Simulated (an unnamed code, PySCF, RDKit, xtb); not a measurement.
# Which structure has the formula AlSi2SbH+?, part 2 of 2

Given the formula AlSi2SbH+ (charge +1) and nothing else, which arrangement of the atoms is the most stable in the gas at 298.15 K, and what are its properties?

xtb, the unnamed code and PySCF; isolated molecules. Earlier steps stand in the parts before.

## (10) The final energy

Each finalist gets a single point at CCSD(T)/def2-SVP + MP2/def2-TZVPP - MP2/def2-SVP.

c305a, CCSD(T)/def2-SVP:

input.yaml

```yaml
crystal:
  periodic: [false, false, false]
  atoms:
    - {symbol: Al, position_ang: [-1.404397, -0.943166, 1.479123]}
    - {symbol: Sb, position_ang: [-4.031632, -0.444496, 1.821635]}
    - {symbol: Si, position_ang: [-1.971390, 1.305603, 2.104957]}
    - {symbol: Si, position_ang: [-4.139802, 2.045198, 2.471850]}
    - {symbol: H, position_ang: [-0.370614, -2.057459, 1.107463]}
basis:
  gaussian:
    orbitals: def2-SVP
correlation:
  method: ccsd_t
  frozen_orbitals: {Al: 5, H: 0, Si: 5, Sb: 4}
total_charge: 1
```

Started as:

```console
$ dft run input.yaml --threads 1 --pin off --max-ram 2610MiB --events-out events.jsonl --progress --plain --runs-dir runs
```

Log, cut to the lines that bear on the results:

```text
Warning: RAYON_NUM_THREADS=1 ignored (pool sized by the plan → 1); use --threads N
Functional definition: HF
  name "HF"
[...]
876 factors; integrals over basis functions are off by at most 9.4e-4 eV
[...]
mean field -28819.25955644 eV, -1059.0882543035 hartree, gradient 7.9e-6 eV, S^2 0.000000; 0 other end points of the search recorded, 0 dependent functions left out; unrestricted orbitals would lower it
19 core orbitals not correlated: weight in the atoms' cores, before any rotation towards them, 1.000 or more for the frozen orbitals, at most 0.000 for the correlated occupied ones
reference -28819.25955644 eV, -1059.0882543035 hartree; 13, 13 occupied and 53, 53 virtual orbitals, 876 factors
second order -9.31154595 eV of doubles, -0.00000000 eV of singles
cycle   1  -9.38409509 eV  change   -7.3e-2 eV  update   1.4e-1
[...]
cycle  10  -9.95195940 eV  change    2.6e-5 eV  update   2.0e-5
perturbative correction -0.69504019 eV, -0.0255422558 hartree
Total energy: -28829.90655603 eV, -1059.4795243215 hartree
```

It took 3.6 s on 1 thread of Intel Xeon 6975P-C (Granite Rapids), shared host.

## (11) c305a at MP2/def2-TZVPP

input.yaml, as its differences from that of step 10:

```diff
@@ -1 +1,3 @@
+basis:
+  gaussian: {orbitals: def2-TZVPP}
 crystal:
@@ -8,8 +10,3 @@
     - {symbol: H, position_ang: [-0.370614, -2.057459, 1.107463]}
-basis:
-  gaussian:
-    orbitals: def2-SVP
-correlation:
-  method: ccsd_t
-  frozen_orbitals: {Al: 5, H: 0, Si: 5, Sb: 4}
 total_charge: 1
+correlation: {method: mp2, frozen_orbitals: {Al: 5, H: 0, Si: 5, Sb: 4}}
```

Started as:

```console
$ dft run input.yaml --threads 1 --pin off --max-ram 2610MiB --events-out events.jsonl --progress --plain --runs-dir runs
```

Log, cut to the lines that bear on the results:

```text
Warning: RAYON_NUM_THREADS=1 ignored (pool sized by the plan → 1); use --threads N
[... 2 set-up lines as earlier in the session ...]
[...]
1299 factors; integrals over basis functions are off by at most 1.5e-3 eV
[...]
mean field -28827.29788003 eV, -1059.3836572467 hartree, gradient 4.8e-6 eV, S^2 0.000000; 0 other end points of the search recorded, 0 dependent functions left out; unrestricted orbitals would lower it
19 core orbitals not correlated: weight in the atoms' cores, before any rotation towards them, 1.000 or more for the frozen orbitals, at most 0.000 for the correlated occupied ones
reference -28827.29788003 eV, -1059.3836572467 hartree; 13, 13 occupied and 158, 158 virtual orbitals, 1299 factors
second order -16.89103210 eV of doubles, -0.00000000 eV of singles
Total energy: -28844.18891212 eV, -1060.0043912271 hartree
```

Wall time 6 s (1 thread of Intel Xeon 6975P-C (Granite Rapids), shared host).

## (12) c035ar at CCSD(T)/def2-SVP

input.yaml

```yaml
crystal:
  periodic: [false, false, false]
  atoms:
    - symbol: Al
      position_ang: [-1.391497, 0.078018, 2.652022]
    - symbol: Sb
      position_ang: [-4.492534, -0.182433, 0.005103]
    - symbol: Si
      position_ang: [-2.224093, -1.002719, 0.605668]
    - symbol: Si
      position_ang: [-3.635689, 0.900311, 2.072191]
    - symbol: H
      position_ang: [-0.204317, 0.177759, 3.665302]
basis:
  gaussian:
    orbitals: def2-SVP
total_charge: 1
correlation:
  method: ccsd_t
  frozen_orbitals: {Al: 5, H: 0, Si: 5, Sb: 4}
```

Started as:

```console
$ dft run input.yaml --threads 1 --pin off --max-ram 2610MiB --events-out events.jsonl --progress --plain --runs-dir runs
```

Log, cut to the lines that bear on the results:

```text
Warning: RAYON_NUM_THREADS=1 ignored (pool sized by the plan → 1); use --threads N
[... 2 set-up lines as earlier in the session ...]
[...]
876 factors; integrals over basis functions are off by at most 1.1e-3 eV
[...]
mean field -28819.07722179 eV, -1059.0815536288 hartree, gradient 8.5e-6 eV, S^2 0.000000; 0 other end points of the search recorded, 0 dependent functions left out; unrestricted orbitals would lower it
19 core orbitals not correlated: weight in the atoms' cores, before any rotation towards them, 1.000 or more for the frozen orbitals, at most 0.000 for the correlated occupied ones
reference -28819.07722179 eV, -1059.0815536288 hartree; 13, 13 occupied and 53, 53 virtual orbitals, 876 factors
second order -9.41160905 eV of doubles, -0.00000000 eV of singles
cycle   1  -9.43046662 eV  change   -1.9e-2 eV  update   1.5e-1
[...]
cycle  11  -10.01451922 eV  change   -1.4e-5 eV  update   1.0e-5
perturbative correction -0.72426867 eV, -0.0266163829 hartree
Total energy: -28829.81600969 eV, -1059.4761968050 hartree
```

Wall time 2.8 s (1 thread of Intel Xeon 6975P-C (Granite Rapids), shared host).

For c305a, c035ar, c288ar the log finds that unrestricted Hartree-Fock orbitals lie lower, a sign to watch the closed-shell reference there.

## (13) Putting it together

Energies in kcal/mol from c305a; G adds the thermal terms to the CCSD(T)/def2-SVP + MP2/def2-TZVPP - MP2/def2-SVP energy.

```csv
label,SMILES,spin,B3LYP-D3(BJ)/def2-SVP,HF/def2-SVP,MP2/def2-SVP,CCSD(T)/def2-SVP + MP2/def2-TZVPP - MP2/def2-SVP,G,share at equilibrium,T1
c305a,[AlH]1[Si]2[Si][Sb]12 ‡,singlet,0.0,0.0,0.0,0.0,0.0,99.2 %,0.017
c035ar,[AlH]1[Si][Sb][Si]1 ‡,singlet,1.8,4.2,1.9,2.5,2.9,0.8 %,0.018
c288ar,[Al]1[SiH][Si][Sb]1 ‡,singlet,12.3,22.8,16.1,15.2,14.6,< 0.1 %,0.025
```

‡ marks the bonded skeleton alone, with all bonds drawn single: no Lewis structure was assigned that passes a check against the bond lengths.

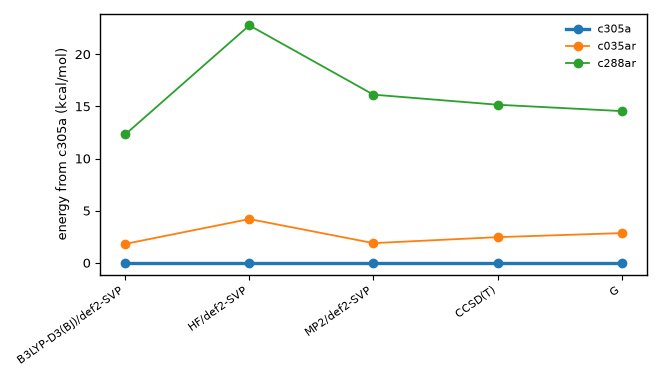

The finalists at each level, measured from c305a.

Lowest found: c305a, `[AlH]1[Si]2[Si][Sb]12` ‡, a singlet of point group Cs. Bond lengths: Al1–Sb2 2.696 Å, Al1–Si3 2.402 Å, Sb2–Si4 2.575 Å, Si3–Si4 2.320 Å, Al1–H5 1.565 Å. Angles: Al1–Sb2–Si4 104.6°, Sb2–Al1–Si3 64.1°, Al1–Si3–Si4 124.1°, Sb2–Si4–Si3 67.2°, Sb2–Al1–H5 143.7°, Si3–Al1–H5 152.2°.

```xyz
5

Al   -1.4044   -0.9432    1.4791
Sb   -4.0316   -0.4445    1.8216
Si   -1.9714    1.3056    2.1050
Si   -4.1398    2.0452    2.4718
H    -0.3706   -2.0575    1.1075
```

‡ marks the bonded skeleton alone, with all bonds drawn single: no Lewis structure was assigned that passes a check against the bond lengths.

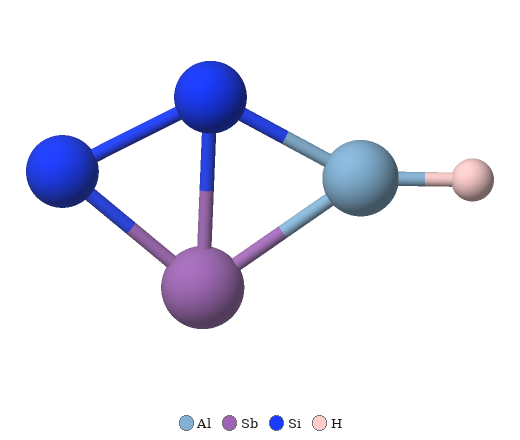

The lowest structure found, seen from a chosen angle (aluminium light blue, antimony purple, silicon blue, hydrogen pink).

## (14) Density, orbitals and dipole (PBE0/def2-TZVPD)

input.yaml

```yaml
crystal:
  periodic: [false, false, false]
  atoms:
    - {symbol: Al, position_ang: [-1.404397, -0.943166, 1.479123]}
    - {symbol: Sb, position_ang: [-4.031632, -0.444496, 1.821635]}
    - {symbol: Si, position_ang: [-1.971390, 1.305603, 2.104957]}
    - {symbol: Si, position_ang: [-4.139802, 2.045198, 2.471850]}
    - {symbol: H, position_ang: [-0.370614, -2.057459, 1.107463]}
basis:
  gaussian: {orbitals: def2-TZVPD}
total_charge: 1
hamiltonian: {xc: {name: PBE0}}
output: {forces: true, orbitals: {seedname: orbitals}}
```

Started as:

```console
$ dft run input.yaml --threads 1 --pin off --max-ram 2610MiB --events-out events.jsonl --progress --plain --runs-dir runs
```

Log, cut to the lines that bear on the results:

```text
Warning: RAYON_NUM_THREADS=1 ignored (pool sized by the plan → 1); use --threads N
Functional definition: PBE0
  name "PBE0"
[...]
1420 factors; their error is unknown
[...]
mean field -28889.89768058 eV, -1061.6841574855 hartree, gradient 1.7e-5 eV, S^2 0.000000; 0 other end points of the search recorded, 0 dependent functions left out
[...]
reference -28889.89771119 eV, -1061.6841586102 hartree; 32, 32 occupied and 162, 162 virtual orbitals, 1420 factors
[...]
Atom 0 at    -1.404397    -0.943166     1.479123 Å, force    -0.145270     0.067737     0.029252 eV/Å
Atom 1 at    -4.031632    -0.444496     1.821635 Å, force     0.360435     0.491757     0.097302 eV/Å
Atom 2 at    -1.971390     1.305603     2.104957 Å, force    -0.412683    -0.192836    -0.016211 eV/Å
Atom 3 at    -4.139802     2.045198     2.471850 Å, force     0.188531    -0.362614    -0.108648 eV/Å
Atom 4 at    -0.370614    -2.057459     1.107463 Å, force     0.008988    -0.004044    -0.001695 eV/Å
Dipole moment:     0.633242     0.051253    -0.038320 e Å
```

Run time: 8.1 s. Hardware: 1 thread of Intel Xeon 6975P-C (Granite Rapids), shared host; peak memory 0.54 GiB.

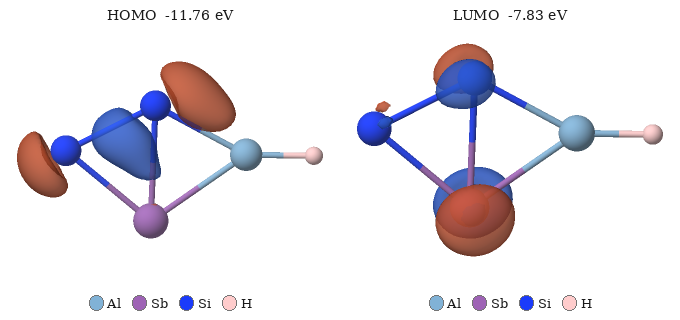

Frontier orbitals of this run, surfaces at ±0.2 Å^-3/2.

## (15) Frequencies after a tight-binding relaxation (GFN2-xTB)

start.xyz

```xyz
5
c305a
Al    -1.404397    -0.943166     1.479123
Sb    -4.031632    -0.444496     1.821635
Si    -1.971390     1.305603     2.104957
Si    -4.139802     2.045198     2.471850
H     -0.370614    -2.057459     1.107463
```

Started as:

```console
$ xtb start.xyz --gfn 2 --ohess tight --chrg 1
```

Log, cut to the lines that bear on the results:

```text
[...]
         ::                     SUMMARY                     ::
         :::::::::::::::::::::::::::::::::::::::::::::::::::::
         :: total energy              -6.786985546382 Eh    ::
         :: gradient norm              0.000081705480 Eh/a0 ::
         :: HOMO-LUMO gap              0.991010732882 eV    ::
         ::.................................................::
         :: SCC energy                -6.809216075359 Eh    ::
         :: -> isotropic ES            0.089664111721 Eh    ::
         :: -> anisotropic ES         -0.015487094599 Eh    ::
         :: -> anisotropic XC         -0.029976061774 Eh    ::
         :: -> dispersion             -0.004944653462 Eh    ::
         :: repulsion energy           0.022230528978 Eh    ::
         :: add. restraining           0.000000000000 Eh    ::
         :: total charge               1.000000000000 e     ::
         :::::::::::::::::::::::::::::::::::::::::::::::::::::
[...]
          | TOTAL ENERGY               -6.786985545838 Eh   |
          | TOTAL ENTHALPY             -6.770649681010 Eh   |
          | TOTAL FREE ENERGY          -6.811050968626 Eh   |
          | GRADIENT NORM               0.000081682357 Eh/α |
[...]
```

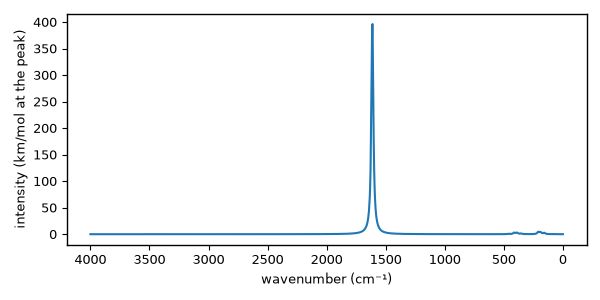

Harmonic infrared spectrum, unscaled, lines broadened by 10 cm⁻¹.

## (16) Electronic excitations (TD-PBE0/def2-SVPD)

An in-house driver calls PySCF's response routines at TD-PBE0/def2-SVPD; it has no typed input.

Log:

```text
coarse grid: 29680 points
cycle   1  E = -1058.2243339655  dE = -2.185e+01  |g| = 3.071e+00  |ddm| = 1.318e+01
cycle   2  E = -986.9312281145  dE =  7.129e+01  |g| = 8.677e+00  |ddm| = 2.615e+01
cycle   3  E = -1061.2436887638  dE = -7.431e+01  |g| = 8.162e-01  |ddm| = 2.410e+01
cycle   4  E = -1061.0424547433  dE =  2.012e-01  |g| = 8.375e-01  |ddm| = 2.218e+00
cycle   5  E = -1061.3686371833  dE = -3.262e-01  |g| = 2.746e-01  |ddm| = 1.383e+00
cycle   6  E = -1061.3818128438  dE = -1.318e-02  |g| = 1.804e-01  |ddm| = 8.044e-01
cycle   7  E = -1061.3962986305  dE = -1.449e-02  |g| = 6.634e-02  |ddm| = 4.265e-01
cycle   8  E = -1061.3984797328  dE = -2.181e-03  |g| = 1.320e-02  |ddm| = 1.541e-01
cycle   9  E = -1061.3985587564  dE = -7.902e-05  |g| = 2.223e-03  |ddm| = 2.561e-02
cycle  10  E = -1061.3985613161  dE = -2.560e-06  |g| = 4.940e-04  |ddm| = 4.846e-03
final grid: 55160 points
cycle  11  E = -1061.3985578954  dE =  4.053e-07  |g| = 1.044e-03  |ddm| = 2.992e-03
cycle  12  E = -1061.3985546328  dE =  3.263e-06  |g| = 2.787e-03  |ddm| = 6.418e-03
cycle  13  E = -1061.3985584250  dE = -3.792e-06  |g| = 4.798e-05  |ddm| = 4.766e-03
cycle  14  E = -1061.3985584257  dE = -7.853e-10  |g| = 3.128e-05  |ddm| = 1.424e-04
converged SCF energy = -1061.3985584257

Static polarisability (au): isotropic 129.123, principal 80.805 134.631 171.932

Singlet excitations
state   eV       nm        f      main configurations
  1   2.6715    464.1   0.00062   H->L 0.97
  2   2.8376    436.9   0.00001   H-2->L 0.92
  3   3.0282    409.4   0.00001   H->L+1 0.55, H-3->L 0.33, H-2->L+1 0.10
  4   3.1437    394.4   0.00124   H->L+1 0.42, H-3->L 0.34, H-2->L+1 0.14
  5   3.2247    384.5   0.00003   H-2->L+1 0.64, H-3->L 0.28
  6   3.2915    376.7   0.01686   H-1->L 0.63, H-1->L+1 0.18, H->L+2 0.10
  7   3.4418    360.2   0.00111   H-3->L+1 0.83, H-2->L+1 0.11
  8   3.4447    359.9   0.01967   H-1->L+1 0.64, H-1->L 0.19, H-3->L+2 0.13

Triplet excitations (Tamm-Dancoff, eV): 1.9734 2.1959 2.2583
```

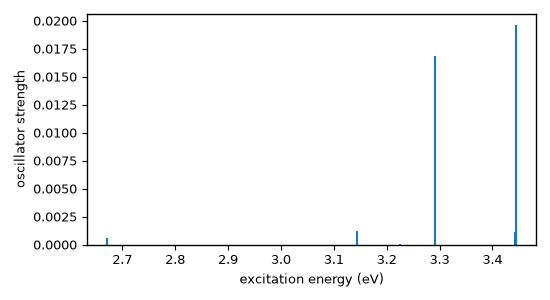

Vertical excitations as sticks.

The roots found:

| excited state | energy (eV) | strength |
| --- | --- | --- |
| 1 | 2.671 | 0.0006 |
| 2 | 2.838 | 0.0000 |
| 3 | 3.028 | 0.0000 |
| 4 | 3.144 | 0.0012 |
| 5 | 3.225 | 0.0000 |
| 6 | 3.292 | 0.0169 |
| 7 | 3.442 | 0.0011 |
| 8 | 3.445 | 0.0197 |

## (17) One electron fewer at the same geometry (PBE0/def2-TZVPD)

input.yaml, as its differences from that of step 14:

```diff
@@ -10,4 +10,4 @@
   gaussian: {orbitals: def2-TZVPD}
-total_charge: 1
+total_charge: 2
+magnetization: {spin_polarized: true, initial_magnetization: 1}
 hamiltonian: {xc: {name: PBE0}}
-output: {forces: true, orbitals: {seedname: orbitals}}
```

Started as:

```console
$ dft run input.yaml --threads 1 --pin off --max-ram 2610MiB --events-out events.jsonl --progress --plain --runs-dir runs
```

Log, cut to the lines that bear on the results:

```text
Warning: RAYON_NUM_THREADS=1 ignored (pool sized by the plan → 1); use --threads N
[... 2 set-up lines as earlier in the session ...]
[...]
1420 factors; their error is unknown
[...]
mean field -28876.41557291 eV, -1061.1886991668 hartree, gradient 8.6e-6 eV, S^2 0.765609; 8 other end points of the search recorded, 0 dependent functions left out
reference -28876.41560491 eV, -1061.1887003430 hartree; 32, 31 occupied and 162, 163 virtual orbitals, 1420 factors
Total energy: -28876.41560491 eV, -1061.1887003430 hartree
```

It took 63 s on 1 thread of Intel Xeon 6975P-C (Granite Rapids), shared host; peak memory 0.99 GiB.

Difference from the parent: 13.48 eV.

## (18) One electron more at the same geometry (PBE0/def2-TZVPD)

input.yaml

```yaml
crystal:
  periodic: [false, false, false]
  atoms:
    - symbol: Al
      position_ang: [-1.404397, -0.943166, 1.479123]
    - symbol: Sb
      position_ang: [-4.031632, -0.444496, 1.821635]
    - symbol: Si
      position_ang: [-1.971390, 1.305603, 2.104957]
    - symbol: Si
      position_ang: [-4.139802, 2.045198, 2.471850]
    - symbol: H
      position_ang: [-0.370614, -2.057459, 1.107463]
basis:
  gaussian:
    orbitals: def2-TZVPD
magnetization:
  spin_polarized: true
  initial_magnetization: 1
hamiltonian:
  xc: {name: PBE0}
scf:
  lower_state_search: off
```

Started as:

```console
$ dft run input.yaml --threads 1 --pin off --max-ram 2610MiB --events-out events.jsonl --progress --plain --runs-dir runs
```

Log, cut to the lines that bear on the results:

```text
Warning: RAYON_NUM_THREADS=1 ignored (pool sized by the plan → 1); use --threads N
[... 2 set-up lines as earlier in the session ...]
[...]
1420 factors; their error is unknown
[...]
mean field -28896.11877914 eV, -1061.9127786405 hartree, gradient 7.2e-6 eV, S^2 0.769263; 0 other end points of the search recorded, 0 dependent functions left out
reference -28896.11880966 eV, -1061.9127797621 hartree; 33, 32 occupied and 161, 162 virtual orbitals, 1420 factors
Total energy: -28896.11880966 eV, -1061.9127797621 hartree
Checks for a lower state left out: stability, starts, cluster_reference, orbital_swaps, neighbouring_geometries, increment
```

Run time: 12 s. Hardware: 1 thread of Intel Xeon 6975P-C (Granite Rapids), shared host; peak memory 0.61 GiB.

Parent less the species with the added electron: 6.22 eV.

## (19) The triplet at the same geometry (PBE0/def2-TZVPD)

input.yaml, as its differences from that of step 18:

```diff
@@ -14,10 +14,5 @@
 basis:
-  gaussian:
-    orbitals: def2-TZVPD
-magnetization:
-  spin_polarized: true
-  initial_magnetization: 1
-hamiltonian:
-  xc: {name: PBE0}
-scf:
-  lower_state_search: off
+  gaussian: {orbitals: def2-TZVPD}
+total_charge: 1
+magnetization: {spin_polarized: true, initial_magnetization: 2}
+hamiltonian: {xc: pbe0}
```

Started as:

```console
$ dft run input.yaml --threads 1 --pin off --max-ram 2610MiB --events-out events.jsonl --progress --plain --runs-dir runs
```

Log, cut to the lines that bear on the results:

```text
Warning: RAYON_NUM_THREADS=1 ignored (pool sized by the plan → 1); use --threads N
[... 2 set-up lines as earlier in the session ...]
[...]
1420 factors; their error is unknown
[...]
mean field -28887.97658472 eV, -1061.6135585147 hartree, gradient 2.2e-6 eV, S^2 2.010765; 14 other end points of the search recorded, 0 dependent functions left out
reference -28887.97661643 eV, -1061.6135596801 hartree; 33, 31 occupied and 161, 163 virtual orbitals, 1420 factors
Total energy: -28887.97661643 eV, -1061.6135596801 hartree
```

It took 95 s on 1 thread of Intel Xeon 6975P-C (Granite Rapids), shared host; peak memory 1 GiB.

It lies 1.92 eV above the singlet.

## (20) Stability of the closed-shell solution (PBE0/def2-SVP)

job.py

```python
from pyscf import gto, dft

mol = gto.M(
    atom=[
    ('Al', (-1.404397, -0.943166, 1.479123)),
    ('Sb', (-4.031632, -0.444496, 1.821635)),
    ('Si', (-1.971390, 1.305603, 2.104957)),
    ('Si', (-4.139802, 2.045198, 2.471850)),
    ('H', (-0.370614, -2.057459, 1.107463)),
],
    ecp={'Sb': 'def2-svp'},
    max_memory=1860,
    verbose=3,
    charge=1,
    basis='def2-svp',
)

myscf = dft.RKS(mol, xc='pbe0')
myscf = myscf.density_fit(auxbasis='def2-universal-jkfit')
myscf.max_cycle = 100
myscf.grids.level = 3
myscf.kernel()
if not myscf.converged:
    myscf = myscf.newton().run(myscf.mo_coeff, myscf.mo_occ)

e_tot = myscf.e_tot
print('E = %.10f Eh' % e_tot)
mo_i, mo_e, stable_i, stable_e = myscf.stability(internal=True, external=True, return_status=True)
print('stable: internal', stable_i, 'external', stable_e)
```

Started as:

```console
$ OMP_NUM_THREADS=1 python job.py
```

Log:

```text
converged SCF energy = -1061.38947723848
E = -1061.3894772385 Eh
<class 'pyscf.df.df_jk.DFRKS'> wavefunction is stable in the internal stability analysis
<class 'pyscf.df.df_jk.DFRKS'> wavefunction is stable in the real -> complex stability analysis
<class 'pyscf.df.df_jk.DFRKS'> wavefunction is stable in the RHF/RKS -> UHF/UKS stability analysis
stable: internal True external True
```

## (21) Outcome

What follows sums up all 2 parts.

```
                                                        quantity                                                                                value
                                          lowest structure found                                                 [AlH]1[Si]2[Si][Sb]12 ‡, singlet, Cs
                                                   next finalist                             [AlH]1[Si][Sb][Si]1 ‡, singlet, 2.9 kcal/mol higher in G
                       share at equilibrium, among the finalists                                                                               99.2 %
                                                          funnel  90 starts, 53 minima at GFN2-xTB, 18 screening runs, 3 rescued, 4 relaxed, 3 ranked
harmonic wavenumbers, lowest and highest (B3LYP-D3(BJ)/def2-SVP)                                                                    103 and 2011 cm⁻¹
                             rotational constants, same geometry                                                       0.07766, 0.06628, 0.03576 cm⁻¹
                                   HOMO energy (PBE0/def2-TZVPD)                                                                            -11.76 eV
                                   LUMO energy (PBE0/def2-TZVPD)                                                                             -7.83 eV
                                 HOMO–LUMO gap (PBE0/def2-TZVPD)                                                                              3.93 eV
                           lowest excitation (TD-PBE0/def2-SVPD)                                                                  2.67 eV (f = 0.001)
             lowest triplet excitation, same level, Tamm-Dancoff                                                                              1.97 eV
                                      vertical ionisation energy                                                                             13.48 eV
                  vertical recombination energy (electron added)                                                                              6.22 eV
                                   vertical triplet less singlet                                                                             +1.92 eV
```

**Reading.** `[AlH]1[Si]2[Si][Sb]12` ‡ comes out lowest. The margin, 2.9 kcal/mol, is modest. B3LYP-D3(BJ)/def2-SVP, HF/def2-SVP and MP2/def2-SVP already put its bonding pattern lowest among the structures in one piece. A large T1 diagnostic among the finalists warns that one reference determinant may not suffice. It concerns: the finalist [Al]1[SiH][Si][Sb]1 ‡ (singlet). Spin-orbit coupling, which matters for elements this heavy, is left out. 24 minima inside the window were never screened. The search is not exhaustive (a finite list of starts, one conformer a finalist), so a lower isomer can't be ruled out.

‡ marks the bonded skeleton alone, with all bonds drawn single: no Lewis structure was assigned that passes a check against the bond lengths.
